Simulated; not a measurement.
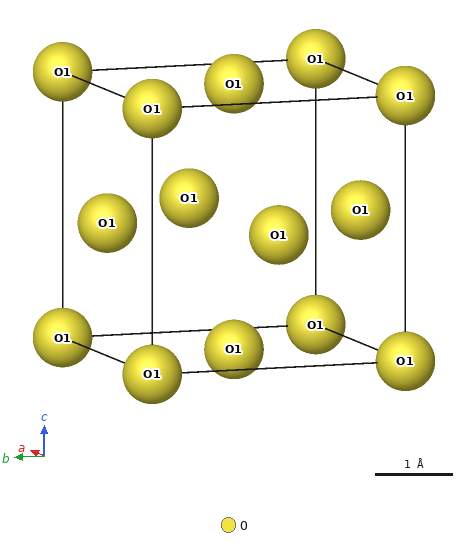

Fig. 1: The structure as given in the input (ball-and-stick view of the cell 4 times as large as that of the calculation, set on its symmetry axes, seen at an oblique angle; atoms are numbered from 1 in the order of the input). An atom can appear more than once, as a periodic image.

# Geometry relaxation of O

System: O (Fm-3m, 1 atom in the cell).
Method: DFT, PBEsol, plane waves, PAW, no spin polarisation.

The structure was built on a prototype by a generator; it need not be a known phase. Figures and captions count atoms from 1; the log counts them from 0 in places.

## Input file
```yaml
crystal:
  lattice:
    - [0.0, 1.7651741677, 1.7651741677]
    - [1.7651741677, 0.0, 1.7651741677]
    - [1.7651741677, 1.7651741677, 0.0]
  atoms:
    - { symbol: O, position: [0.0, 0.0, 0.0] }
kpoints:
  mp_grid: { grid: [9, 9, 9] }
scf:
  occupations: { method: cold, width: 0.15 }
hamiltonian:
  xc: pbesol
  pseudopotentials: { kind: paw }
output:
  forces: true
  stress: true
relax:
  f_tol: 0.005
  max_steps: 40
  cell: {}
basis:
  ecutwfc: "44.1 Ry"
```

Run on 1 thread of Arm Neoverse V1, 24 GiB of memory available, shared host.

Run as:
```bash
dft run input.yaml --threads 1 --pin off --max-ram 2048MiB --backend cpu --events-out ev --progress --plain --runs-dir out
```

## Log
```
The last accepted step is kept in [file] (removed where the run ends without a failure and the disk answers)
Engine: dft, aarch64-unknown-linux-gnu
Pseudopotentials: kind: paw
Pseudopotential: O, paw, valence charge 6, recommended cutoff 420 eV (normal), O.paw
Functional definition: PBEsol
  exchange = pbesol_x
  correlation = pbesol_c
Crystal: 1 atoms, lattice volume = 11.000 Å³
Basis set: ecut = 600.0110667240353 eV, 339 PW (Γ), exchange–correlation on 40×40×40 points (8 copies of the dense FFT grid, shifted against one another)
Bands: 7, of which v1, the nominal top of the filled ones, is band 3 counted from 1 (2 counted from 0)
Symmetry: 48 space group operations
Space group: Fm-3m (ITA 225), of the structure as read, at distance tolerance 2.2e-5 Å
k-points: 35 of 729
Non-local potential: O, projectors of the file, l = 0: 2, l = 1: 2, l = 2: 1
PAW form: soft (Blöchl's): semilocal exchange-correlation on the pseudo side does not see the compensation charge
PAW frozen core: O, regenerated for the run's functional, and the local potential with it (the file was generated under x = pbe(κ = 0.804, μ = 0.2195149727645171), c = pbe(β = 0.06672455060314922))
PAW one-centre angular grid: O, 110 points (default); XC on 64 Gauss nodes
Initial density: superposition of atomic densities (neutral atoms: chi_scale 0, normalization atom), corrected by the library's trained network
Initial wavefunctions: pseudopotential atomic-orbital guess
Functional: x = pbesol(κ = 0.804, μ = 0.12345679012345678), c = pbesol(β = 0.046)
SCF iter   1: F=—  HF=-555.298362 eV  |F-HF|=—  |Δ(HF+E_count)|=         —  Δρ=1.44e-2  dr2=1.54e-2  ethr=1.77e-3  ⟨swp⟩=4.9  Hψ=1717  notcnv=0
preconditioner: auto → none  [metal: Δε(μ)=0.094 eV  Ē_g=22.640 eV  σ=0.150 eV  W_gap=0.31  n_scr=0 (ndim 8)  ℏωp=27.4 eV  f_vac=0.000  D(μ)=1.47/eV (n_scr^D=14)]
SCF iter   2: F=—  HF=-555.292264 eV  |F-HF|=—  |Δ(HF+E_count)|=   6.10e-3  S|Δr|=    0.00e0  Δρ=2.17e-3  dr2=2.67e-4  ethr=2.57e-4  ⟨swp⟩=1.8  Hψ=570  notcnv=0
SCF iter   3: F=—  HF=-555.292240 eV  |F-HF|=—  |Δ(HF+E_count)|=   2.36e-5  S|Δr|=    0.00e0  Δρ=8.82e-4  dr2=1.98e-5  ethr=4.45e-6  ⟨swp⟩=1.5  Hψ=293  notcnv=0
SCF iter   4: F=—  HF=-555.292241 eV  |F-HF|=—  |Δ(HF+E_count)|=   1.26e-6  S|Δr|=    0.00e0  Δρ=6.52e-5  dr2=2.94e-7  ethr=3.29e-7  ⟨swp⟩=1.0  Hψ=237  notcnv=0
SCF iter   5: F=-555.292241 eV  HF=-555.292241 eV  |F-HF|=8.14e-11  |Δ(HF+E_count)|=   1.15e-7  S|Δr|=    0.00e0  Δρ=3.22e-6  dr2=4.52e-10  ethr=1.67e-9  ⟨swp⟩=3.9  Hψ=625  notcnv=0
SCF 1 converged in 5 iterations: F = -555.292241 eV  dr2 = 4.52e-10
  greatest PAW one-centre occupation: 0.897 electrons in one spin orbital (limit 2), on the O atom at site 0 (counted from 0), in its partial waves of l = 0
relax step   1: F+E_penalty+E_count = -555.29224120 eV  Δ(F+E_penalty+E_count) = +0.000e0 eV  max|allowed force component| = 0.000e0 eV/Å  Δτ_max = 0.0000 Å  P = -26.402 GPa  Ω = 11.000 Å³  (5 SCF iters, dr2 threshold 1.00e-7 eV, accepted)
Crystal: 1 atoms, lattice volume = 9.468 Å³
Basis set: ecut = 600.0110667240353 eV, 331 PW (Γ), exchange–correlation on 40×40×40 points (8 copies of the dense FFT grid, shifted against one another)
Initial density: handed on by an earlier stage of this run
Initial wavefunctions: those handed on with the density
iter 1 solved again at ethr=3.21e-6 eV; its pass at ethr=3.10e-3 eV (dr2=1.93e-4 eV) is discarded
SCF iter   1: F=—  HF=-555.536277 eV  |F-HF|=—  |Δ(HF+E_count)|=         —  Δρ=2.10e-3  dr2=2.18e-4  ethr=3.21e-6  ⟨swp⟩=1.2  Hψ=2423  notcnv=0
preconditioner: auto → none  [metal: Δε(μ)=0.120 eV  Ē_g=24.216 eV  σ=0.150 eV  W_gap=0.37  n_scr=0 (ndim 8)  ℏωp=29.6 eV  f_vac=0.000  D(μ)=0.87/eV (n_scr^D=14)]
SCF iter   2: F=—  HF=-555.536245 eV  |F-HF|=—  |Δ(HF+E_count)|=   3.20e-5  S|Δr|=    0.00e0  Δρ=4.03e-4  dr2=6.59e-6  ethr=3.21e-6  ⟨swp⟩=2.0  Hψ=324  notcnv=0
SCF iter   3: F=—  HF=-555.536254 eV  |F-HF|=—  |Δ(HF+E_count)|=   9.23e-6  S|Δr|=    0.00e0  Δρ=1.27e-4  dr2=6.03e-7  ethr=1.10e-7  ⟨swp⟩=2.0  Hψ=323  notcnv=0
SCF iter   4: F=-555.536256 eV  HF=-555.536256 eV  |F-HF|=2.51e-9  |Δ(HF+E_count)|=   1.71e-6  S|Δr|=    0.00e0  Δρ=5.06e-6  dr2=1.09e-9  ethr=1.67e-9  ⟨swp⟩=3.9  Hψ=615  notcnv=0
SCF 2 converged in 4 iterations: F = -555.536256 eV  dr2 = 1.09e-9
  greatest PAW one-centre occupation: 0.899 electrons in one spin orbital (limit 2), on the O atom at site 0 (counted from 0), in its partial waves of l = 0
relax step   2: F+E_penalty+E_count = -555.53625620 eV  Δ(F+E_penalty+E_count) = -2.440e-1 eV  max|allowed force component| = 0.000e0 eV/Å  Δτ_max = 0.0000 Å  P = -23.506 GPa  Ω = 9.468 Å³  energy of the carried Pulay correction = +2.647e-4 eV  (4 SCF iters, dr2 threshold 1.00e-7 eV, accepted)
Crystal: 1 atoms, lattice volume = 8.086 Å³
Basis set: ecut = 600.0110667240353 eV, 283 PW (Γ), exchange–correlation on 40×40×40 points (8 copies of the dense FFT grid, shifted against one another)
iter 1 solved again at ethr=3.05e-5 eV; its pass at ethr=3.10e-3 eV (dr2=1.83e-3 eV) is discarded
SCF iter   1: F=—  HF=-555.697553 eV  |F-HF|=—  |Δ(HF+E_count)|=         —  Δρ=6.31e-3  dr2=1.91e-3  ethr=3.05e-5  ⟨swp⟩=1.0  Hψ=2422  notcnv=0
preconditioner: auto → none  [metal: Δε(μ)=0.155 eV  Ē_g=26.015 eV  σ=0.150 eV  W_gap=0.47  n_scr=0 (ndim 8)  ℏωp=32.0 eV  f_vac=0.000  D(μ)=0.44/eV (n_scr^D=0)]
SCF iter   2: F=—  HF=-555.696918 eV  |F-HF|=—  |Δ(HF+E_count)|=   6.35e-4  S|Δr|=    0.00e0  Δρ=9.32e-4  dr2=4.99e-5  ethr=3.05e-5  ⟨swp⟩=2.0  Hψ=320  notcnv=0
SCF iter   3: F=—  HF=-555.696931 eV  |F-HF|=—  |Δ(HF+E_count)|=   1.33e-5  S|Δr|=    0.00e0  Δρ=2.75e-4  dr2=2.88e-6  ethr=8.31e-7  ⟨swp⟩=2.0  Hψ=338  notcnv=0
SCF iter   4: F=-555.696935 eV  HF=-555.696935 eV  |F-HF|=3.01e-9  |Δ(HF+E_count)|=   4.24e-6  S|Δr|=    0.00e0  Δρ=8.36e-6  dr2=1.80e-9  ethr=1.67e-9  ⟨swp⟩=2.2  Hψ=795  notcnv=0
SCF 3 converged in 4 iterations: F = -555.696935 eV  dr2 = 1.80e-9
  greatest PAW one-centre occupation: 0.903 electrons in one spin orbital (limit 2), on the O atom at site 0 (counted from 0), in its partial waves of l = 0
relax step   3: F+E_penalty+E_count = -555.69693548 eV  Δ(F+E_penalty+E_count) = -1.607e-1 eV  max|allowed force component| = 0.000e0 eV/Å  Δτ_max = 0.0000 Å  P = -11.305 GPa  Ω = 8.086 Å³  energy of the carried Pulay correction = +5.735e-4 eV  (4 SCF iters, dr2 threshold 1.00e-7 eV, accepted)
Crystal: 1 atoms, lattice volume = 7.126 Å³
Basis set: ecut = 600.0110667240353 eV, 259 PW (Γ), exchange–correlation on 40×40×40 points (8 copies of the dense FFT grid, shifted against one another)
iter 1 solved again at ethr=5.51e-5 eV; its pass at ethr=3.10e-3 eV (dr2=3.31e-3 eV) is discarded
SCF iter   1: F=—  HF=-555.710738 eV  |F-HF|=—  |Δ(HF+E_count)|=         —  Δρ=9.07e-3  dr2=3.40e-3  ethr=5.51e-5  ⟨swp⟩=1.0  Hψ=2429  notcnv=0
preconditioner: auto → none  [insulator: Δε(μ)=0.175 eV  Ē_g=27.631 eV  σ=0.150 eV  W_gap=0.63  n_scr=0 (ndim 8)  ℏωp=34.1 eV  f_vac=0.000  D(μ)=0.44/eV (n_scr^D=0)  ε∞_Penn≈2.5]
SCF iter   2: F=—  HF=-555.709508 eV  |F-HF|=—  |Δ(HF+E_count)|=   1.23e-3  S|Δr|=    0.00e0  Δρ=1.52e-3  dr2=1.10e-4  ethr=5.51e-5  ⟨swp⟩=2.0  Hψ=318  notcnv=0
SCF iter   3: F=—  HF=-555.709511 eV  |F-HF|=—  |Δ(HF+E_count)|=   2.71e-6  S|Δr|=    0.00e0  Δρ=4.24e-4  dr2=4.71e-6  ethr=1.83e-6  ⟨swp⟩=1.9  Hψ=334  notcnv=0
SCF iter   4: F=—  HF=-555.709515 eV  |F-HF|=—  |Δ(HF+E_count)|=   3.57e-6  S|Δr|=    0.00e0  Δρ=7.71e-6  dr2=1.03e-9  ethr=1.67e-9  ⟨swp⟩=2.4  Hψ=792  notcnv=0
SCF iter   5: F=-555.709515 eV  HF=-555.709515 eV  |F-HF|=4.04e-11  |Δ(HF+E_count)|=   2.39e-9  S|Δr|=    0.00e0  Δρ=1.45e-6  dr2=4.52e-11  ethr=1.71e-11  ⟨swp⟩=1.1  Hψ=709  notcnv=0
SCF 4 converged in 5 iterations: F = -555.709515 eV  dr2 = 4.52e-11
  greatest PAW one-centre occupation: 0.907 electrons in one spin orbital (limit 2), on the O atom at site 0 (counted from 0), in its partial waves of l = 0
relax step   4: F+E_penalty+E_count = -555.70951455 eV  Δ(F+E_penalty+E_count) = -1.258e-2 eV  max|allowed force component| = 0.000e0 eV/Å  Δτ_max = 0.0000 Å  P = +9.713 GPa  Ω = 7.126 Å³  energy of the carried Pulay correction = +8.452e-4 eV  (5 SCF iters, dr2 threshold 1.00e-7 eV, accepted)
Crystal: 1 atoms, lattice volume = 7.478 Å³
iter 1 solved again at ethr=1.30e-5 eV; its pass at ethr=3.10e-3 eV (dr2=7.81e-4 eV) is discarded
SCF iter   1: F=—  HF=-555.720100 eV  |F-HF|=—  |Δ(HF+E_count)|=         —  Δρ=4.00e-3  dr2=7.18e-4  ethr=1.30e-5  ⟨swp⟩=1.0  Hψ=2256  notcnv=0
preconditioner: auto → none  [insulator: Δε(μ)=0.168 eV  Ē_g=26.963 eV  σ=0.150 eV  W_gap=0.57  n_scr=0 (ndim 8)  ℏωp=33.3 eV  f_vac=0.000  D(μ)=0.39/eV (n_scr^D=0)  ε∞_Penn≈2.5]
SCF iter   2: F=—  HF=-555.719843 eV  |F-HF|=—  |Δ(HF+E_count)|=   2.57e-4  S|Δr|=    0.00e0  Δρ=6.53e-4  dr2=2.18e-5  ethr=1.20e-5  ⟨swp⟩=2.0  Hψ=320  notcnv=0
SCF iter   3: F=—  HF=-555.719844 eV  |F-HF|=—  |Δ(HF+E_count)|=   1.18e-6  S|Δr|=    0.00e0  Δρ=2.05e-4  dr2=1.15e-6  ethr=3.64e-7  ⟨swp⟩=1.9  Hψ=338  notcnv=0
SCF iter   4: F=-555.719845 eV  HF=-555.719845 eV  |F-HF|=5.21e-10  |Δ(HF+E_count)|=   1.10e-6  S|Δr|=    0.00e0  Δρ=3.27e-6  dr2=1.86e-10  ethr=1.67e-9  ⟨swp⟩=4.0  Hψ=647  notcnv=0
SCF 5 converged in 4 iterations: F = -555.719845 eV  dr2 = 1.86e-10
  greatest PAW one-centre occupation: 0.905 electrons in one spin orbital (limit 2), on the O atom at site 0 (counted from 0), in its partial waves of l = 0
relax step   5: F+E_penalty+E_count = -555.71984544 eV  Δ(F+E_penalty+E_count) = -1.033e-2 eV  max|allowed force component| = 0.000e0 eV/Å  Δτ_max = 0.0000 Å  P = +0.212 GPa  Ω = 7.478 Å³  energy of the carried Pulay correction = +7.389e-4 eV  (4 SCF iters, dr2 threshold 1.00e-7 eV, accepted)
Crystal: 1 atoms, lattice volume = 7.487 Å³
iter 1 solved again at ethr=6.06e-9 eV; its pass at ethr=3.10e-3 eV (dr2=3.64e-7 eV) is discarded
SCF iter   1: F=—  HF=-555.719849 eV  |F-HF|=—  |Δ(HF+E_count)|=         —  Δρ=8.99e-5  dr2=3.63e-7  ethr=6.06e-9  ⟨swp⟩=2.2  Hψ=2107  notcnv=0
preconditioner: auto → none  [insulator: Δε(μ)=0.168 eV  Ē_g=26.958 eV  σ=0.150 eV  W_gap=0.56  n_scr=0 (ndim 8)  ℏωp=33.2 eV  f_vac=0.000  D(μ)=0.39/eV (n_scr^D=0)  ε∞_Penn≈2.5]
SCF iter   2: F=-555.719849 eV  HF=-555.719849 eV  |F-HF|=8.72e-10  |Δ(HF+E_count)|=   6.08e-7  S|Δr|=    0.00e0  Δρ=1.49e-5  dr2=1.12e-8  ethr=1.67e-9  ⟨swp⟩=2.1  Hψ=769  notcnv=0
SCF 6 converged in 2 iterations: F = -555.719849 eV  dr2 = 1.12e-8
relax step   6: F+E_penalty+E_count = -555.71984882 eV  Δ(F+E_penalty+E_count) = -3.382e-6 eV  max|allowed force component| = 0.000e0 eV/Å  Δτ_max = 0.0000 Å  P = +0.004 GPa  Ω = 7.487 Å³  energy of the carried Pulay correction = +7.363e-4 eV  (2 SCF iters, dr2 threshold 1.00e-7 eV, accepted)
Basis set: ecut = 600.0110667240353 eV, 259 PW (Γ), exchange–correlation on 36×36×36 points (8 copies of the dense FFT grid, shifted against one another)
Initial wavefunctions: pseudopotential atomic-orbital guess (no wavefunctions were taken with the density)
iter 1 solved again at ethr=9.11e-7 eV; its pass at ethr=3.10e-3 eV (dr2=5.46e-5 eV) is discarded
SCF iter   1: F=—  HF=-555.719622 eV  |F-HF|=—  |Δ(HF+E_count)|=         —  Δρ=1.23e-4  dr2=6.71e-8  ethr=9.11e-7  ⟨swp⟩=2.2  Hψ=2331  notcnv=0
eigensolver tolerance schedule: the retry pair's looser diagonalisation over-reported the residual by 813.17 of it (diagonalisation noise at 0.31 of the residual, at the tolerance the schedule requests for it); recorded, not acted on — ethr = c·dr2/N_el stays at c = 1.0e-1
preconditioner: auto → none  [insulator: Δε(μ)=0.168 eV  Ē_g=26.959 eV  σ=0.150 eV  W_gap=0.56  n_scr=0 (ndim 8)  ℏωp=33.2 eV  f_vac=0.000  D(μ)=0.39/eV (n_scr^D=0)  ε∞_Penn≈2.5]
SCF iter   2: F=—  HF=-555.719625 eV  |F-HF|=—  |Δ(HF+E_count)|=   3.32e-6  S|Δr|=    0.00e0  Δρ=6.19e-5  dr2=1.71e-8  ethr=1.12e-9  ⟨swp⟩=2.3  Hψ=345  notcnv=0
SCF iter   3: F=-555.719625 eV  HF=-555.719625 eV  |F-HF|=1.26e-11  |Δ(HF+E_count)|=   1.72e-7  S|Δr|=    0.00e0  Δρ=6.82e-7  dr2=5.66e-12  ethr=1.00e-12  ⟨swp⟩=3.5  Hψ=922  notcnv=0
SCF 7 converged in 3 iterations: F = -555.719625 eV  dr2 = 5.66e-12
relax step   7: F+E_penalty+E_count = -555.71962528 eV  Δ(F+E_penalty+E_count) = +2.235e-4 eV  max|allowed force component| = 0.000e0 eV/Å  Δτ_max = 0.0000 Å  P = +0.000 GPa  Ω = 7.487 Å³  stress off target by 4.83e-4 GPa  SCF on the basis re-selected at this cell (its energy is not comparable with the rows above)  (3 SCF iters)
```

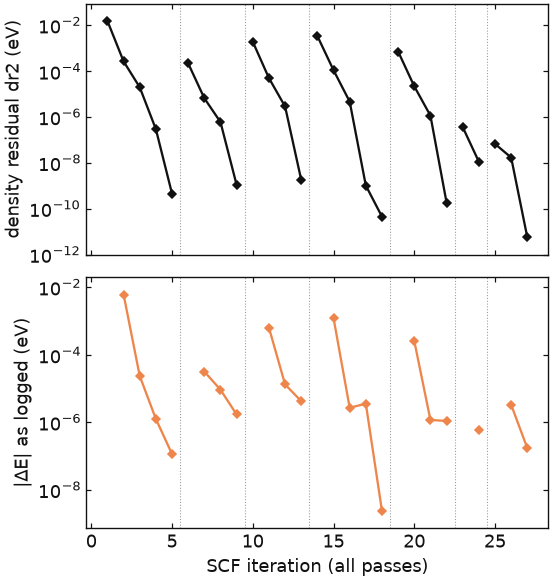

Fig. 2: Convergence of the self-consistent field: density residual dr2 and size of the energy change against the SCF iteration. The dotted lines part the SCF passes of the relaxation: geometry steps, rejected trials and re-solves on a re-selected basis. The 7 passes take 2 to 5 iterations each, 27 in all.

```
basis re-selected at this cell: Δ(F+E_penalty+E_count) = +2.235e-4 eV, ΔP = -0.004 GPa vs the last step (what re-selecting the basis moved, of the pressure what is left beyond the Pulay correction that the steps carried, after the strain that the cell walked since its last selection, with what the two solves' SCF thresholds leave and, on support functions, any second-order correction that the steps lacked; it is no measure of the basis error at this ecutwfc). The dense FFT grid was sized anew with the basis: this SCF ran on 18×18×18 points, the steps before it on 20×20×20, so part of this shift can come from that change (see relax.cell in the input reference). This SCF's stress stands 4.83e-4 GPa from its target on what of the cell is left free (relax.cell.stress_tol is 5.00e-2 GPa) and its largest allowed force component is 0.00e0 eV/Å (relax.f_tol is 5.00e-3 eV/Å): within both
SCF converged after 3 iterations
Stability not checked: this state was not tested for a lower state beside it, because cold or Methfessel-Paxton smearing, or corrected tetrahedra, fill the levels in a way that the test cannot read (fill_not_monotonic; see scf.lower_state_search)
Free energy (F): -555.719625 eV
Harris-Foulkes:  -555.719625 eV  (|F-HF|=1.26e-11)
Internal energy: -555.722676 eV  (E = F + TS)
E sigma→0 (E₀):  -555.720642 eV
Entropy (-TS):   0.003051 eV (3.051 meV/atom)
Fermi energy:    5.834588 eV
Step filling:    the computed levels leave a gap of 0.1675 eV = 1.1 smearing widths at the electron count; against every level under it full and every level over it empty, smearing changes F+E_penalty+E_count by +0.784 meV and its σ→0 estimate by -0.232 meV
--- Per-component energies (eV) ---
  E_band       = -11.497133
  E_kinetic    = 166.199242
  E_local      = -232.451647  (includes V_loc(G=0)·N_el)
  E_nonlocal   = 48.964111
  E_hartree    = 64.287160
  E_xc         = -70.452425
  E_vxc        = -90.307412  (∫ρ·V_xc dr)
  E_paw        = -149.626817  (= ΣΔE_a)
  E_vpaw       = -32.476252  (= ΣTr[D̂ρ^β])
  E_aug_tail   = 0.000530  (compensation charges beyond the density's cutoff)
  E_ewald      = -382.678117
  E_core_change = 0.035288  (= ΣΔE_core)
  E_smearing   = 0.003051  (= −TS)
  E_closure    = -0.000000  (closes the sum)
  Σ components = -555.719625   (vs F -555.719625, Δ=0.00e0)
--- Forces (eV/Å), atoms counted from 1 ---
  atom   1  O      0.00000000     0.00000000     0.00000000
  max |Σ_I F_I| component: 2.47e-32 eV/Å
--- Stress (GPa, compression-positive) ---
        0.000483      -0.000000       0.000000
       -0.000000       0.000483       0.000000
        0.000000       0.000000       0.000483
  P = ⅓ Tr σ = 0.0005 GPa (0.005 kbar)
--- Relaxed structure (6 steps of the walk, 6 accepted, 1 SCFs on fresh bases) ---
  F+E_penalty+E_count = -555.71962528 eV   max|allowed force component| = 0.000e0 eV/Å   (the final SCF, on the basis selected at the relaxed cell)
  cell:  # Å, volume = 7.4867 Å³
    - [-1.4139659133636636e-33, 1.5526978655981776, 1.5526978655981776]
    - [1.5526978655981774, -1.5206483487159066e-34, 1.5526978655981776]
    - [1.5526978655981774, 1.5526978655981776, -8.033172470611954e-34]
  atoms:
    - { symbol: O, position: [0.0, 0.0, 0.0] }
```

## Trajectory as extended XYZ (Å, eV, eV/Å), 7 frames, from step=1 to step=7
```
1
Lattice="0.0000 1.7652 1.7652 1.7652 0.0000 1.7652 1.7652 1.7652 0.0000" Properties=species:S:1:pos:R:3:forces:R:3 step=1 energy=-555.29224 pressure_GPa=-26.40
O     0.0000    0.0000    0.0000    0.0000   0.0000   0.0000
1
Lattice="0.0000 1.6791 1.6791 1.6791 0.0000 1.6791 1.6791 1.6791 0.0000" Properties=species:S:1:pos:R:3:forces:R:3 step=2 energy=-555.53626 pressure_GPa=-23.51
O     0.0000    0.0000    0.0000    0.0000   0.0000   0.0000
1
Lattice="0.0000 1.5931 1.5931 1.5931 0.0000 1.5931 1.5931 1.5931 0.0000" Properties=species:S:1:pos:R:3:forces:R:3 step=3 energy=-555.69694 pressure_GPa=-11.31
O     0.0000    0.0000    0.0000    0.0000   0.0000   0.0000
1
Lattice="0.0000 1.5274 1.5274 1.5274 0.0000 1.5274 1.5274 1.5274 0.0000" Properties=species:S:1:pos:R:3:forces:R:3 step=4 energy=-555.70952 pressure_GPa=9.71
O     0.0000    0.0000    0.0000    0.0000   0.0000   0.0000
1
Lattice="0.0000 1.5521 1.5521 1.5521 0.0000 1.5521 1.5521 1.5521 0.0000" Properties=species:S:1:pos:R:3:forces:R:3 step=5 energy=-555.71984 pressure_GPa=0.21
O     0.0000    0.0000    0.0000    0.0000   0.0000   0.0000
1
Lattice="0.0000 1.5527 1.5527 1.5527 0.0000 1.5527 1.5527 1.5527 0.0000" Properties=species:S:1:pos:R:3:forces:R:3 step=6 energy=-555.71985 pressure_GPa=0.00
O     0.0000    0.0000    0.0000    0.0000   0.0000   0.0000
1
Lattice="0.0000 1.5527 1.5527 1.5527 0.0000 1.5527 1.5527 1.5527 0.0000" Properties=species:S:1:pos:R:3:forces:R:3 step=7 energy=-555.71962 pressure_GPa=0.00
O     0.0000    0.0000    0.0000    0.0000   0.0000   0.0000
```

## Results in brief

| quantity | value |
| --- | --- |
| outcome | converged |
| space group (tolerance 0.01 Å) | Fm-3m (225) |
| electrons treated | 6 |
| free energy | −555.7196 eV |
| Fermi energy | 5.835 eV |
| pressure | 0.00 GPa |
| final volume | 7.49 Å³ |
| largest force (length of the vector) at the end | under 0.001 eV/Å |
| final cell | a = 2.196 Å, b = 2.196 Å, c = 2.196 Å, α = 60.00°, β = 60.00°, γ = 60.00° |
| wall time | 2.5 s |
| peak memory | 0.24 GiB |

## Notes

Settings chosen away from the usual ones: basis.ecutwfc = "44.1 Ry", scf.occupations.method = "cold", scf.occupations.width = 0.15, kpoints.mp_grid.grid = [9, 9, 9]. These settings are looser than, or depart from, a standard set-up, so the numbers are not reference values for this system.
